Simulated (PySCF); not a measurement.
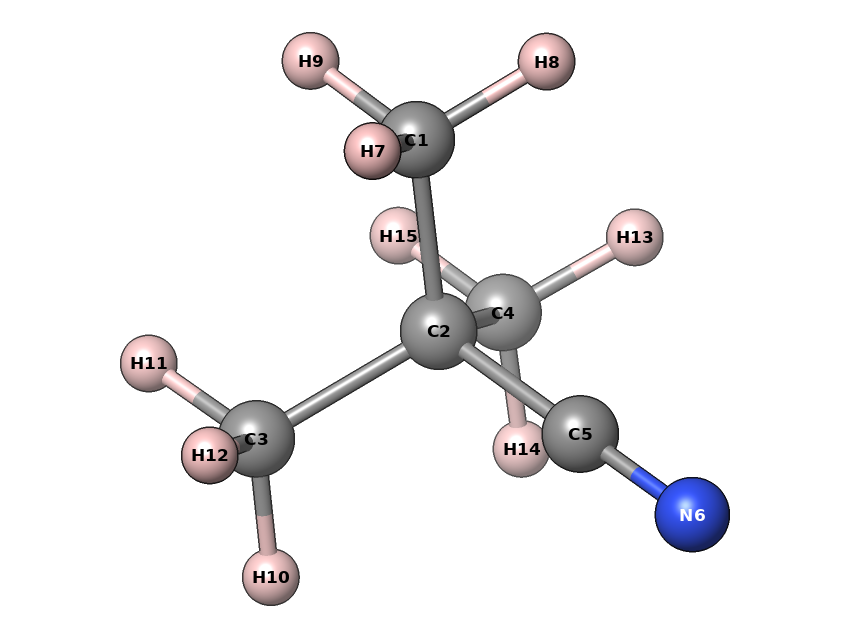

C4 lies behind C2. The molecule seen a little off the C2–C4 bond, C2 in front. Atoms fade into the background with distance from the viewer. Computed geometry: PBE0-D3(BJ)/def2-SVP optimisation. No frequency run is at hand to confirm it as a minimum.

**What is the torsion angle C1–C2–C4–H13? The sign is positive where the front bond must turn clockwise to cover the back bond.**

58°, synclinal (gauche). The bonds about C2–C4 are staggered.

The PBE0-D3(BJ)/def2-SVP geometry optimisation behind this (15 atoms in its input) took 47 s on one thread of Arm Neoverse V2, with a peak memory of 0.56 GiB. The host was shared, so the time is rough.
